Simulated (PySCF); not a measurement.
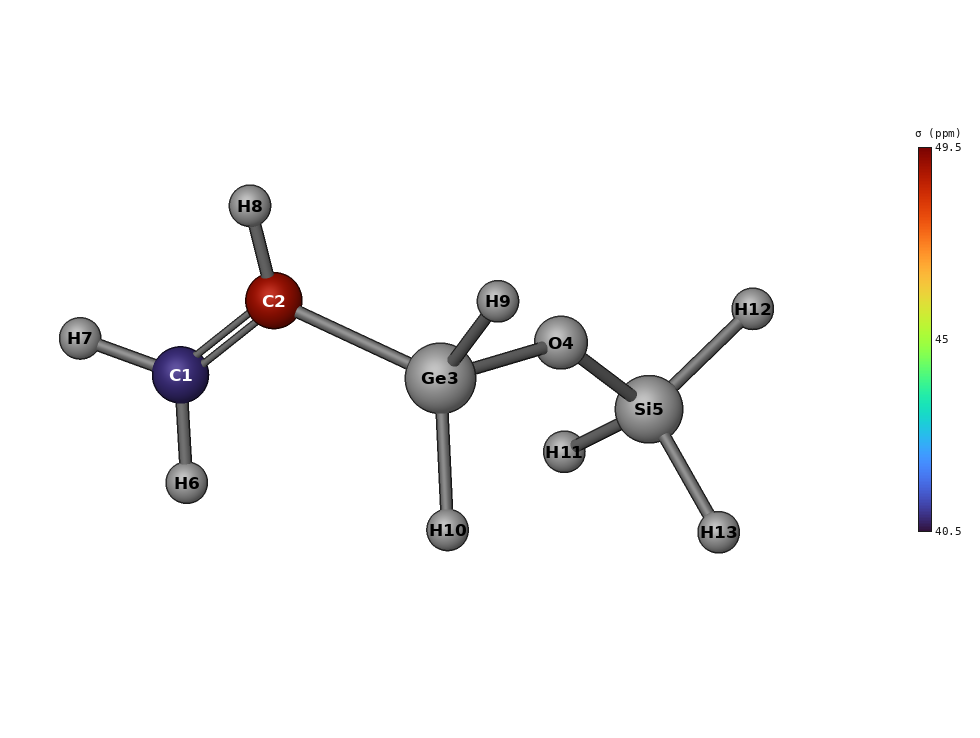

Atoms are coloured by their isotropic NMR shieldings (C only, the others grey). Geometry: a frame of a GFN2-xTB molecular-dynamics simulation, not a minimum. Level of theory: GIAO PBE0/pcSseg-1 NMR shielding, non-relativistic, gas phase (PySCF 2.14.0).

List the isotropic NMR shieldings of the C atoms.

```tsv
atom	σ (ppm)
C1	40.8
C2	49.1
```

Time and hardware: the PBE0/pcSseg-1 NMR shielding run behind this (13 atoms in its input) took 40 s of wall time on one thread (processor not recorded).
